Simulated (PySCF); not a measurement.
Consider C$_{2}$H$_{11}$PSSi$_{2}$.

Input file:

```
{"job": {"kind": "nmr", "xc": "PBE0", "basis": "pcSseg-1"}, "charge": 0, "multiplicity": 1}
C     -2.447646    -1.137599     0.099633
S     -0.975355    -1.600315    -0.856349
Si     0.335538     0.070108    -0.344387
C      1.525905     0.191601    -1.829762
Si     1.439049    -0.347577     1.691854
P     -0.943536     1.944884    -0.408815
H     -2.229923    -1.189199     1.162800
H     -3.227311    -1.847537    -0.155248
H     -2.757118    -0.132194    -0.178997
H      1.979930    -0.771886    -2.038390
H      2.320700     0.902974    -1.626428
H      1.006009     0.515023    -2.728134
H      1.643287     0.911587     2.417069
H      2.749928    -0.958462     1.470812
H      0.673229    -1.230084     2.576618
H      0.145769     2.770616    -0.205082
H     -1.245452     1.920089     0.942898
```

Run with:

```sh
OMP_NUM_THREADS=1 python probes_run.py task.json out
```

Geometry: GFN2-xTB.

All numbers below come from PySCF 2.14.0, PBE0/pcSseg-1, SCF density, gas phase, non-relativistic.

What can the converged electron density and electron localisation function tell about the bonding?

C–Si (1.91 Å): ρ at the midpoint is about 0.9 e/Å³; the ELF peaks at about 0.95 between the atoms, as expected for a covalent bond.
Si–S (2.18 Å): ρ is about 0.79 e/Å³ halfway; the ELF peaks at about 0.90 between the atoms: localised, covalent bonding.
C–H (1.09 Å): the density is about 1.9 e/Å³ at the midpoint; the ELF climbs to about 1 towards the hydrogen, as it does in any bond to H; an ordinary covalent bond to hydrogen.

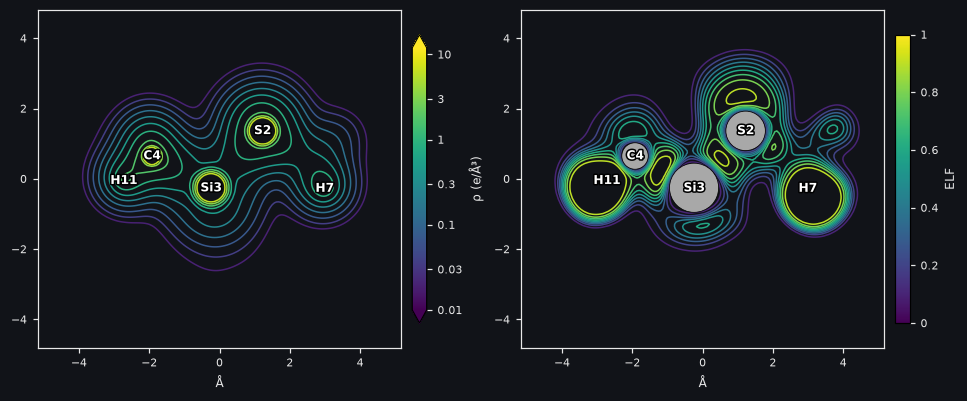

Computed electron density and electron localisation function on the plane of atoms S2, Si3 and C4, in this order. Grey discs cover the atomic cores in the ELF map. 

Cost: the PBE0/pcSseg-1 NMR shielding run behind this (17 atoms in its input) took 69 s on one thread of Arm Neoverse N1, with a peak memory of 0.84 GiB. The host was shared with other jobs, which can slow a run.
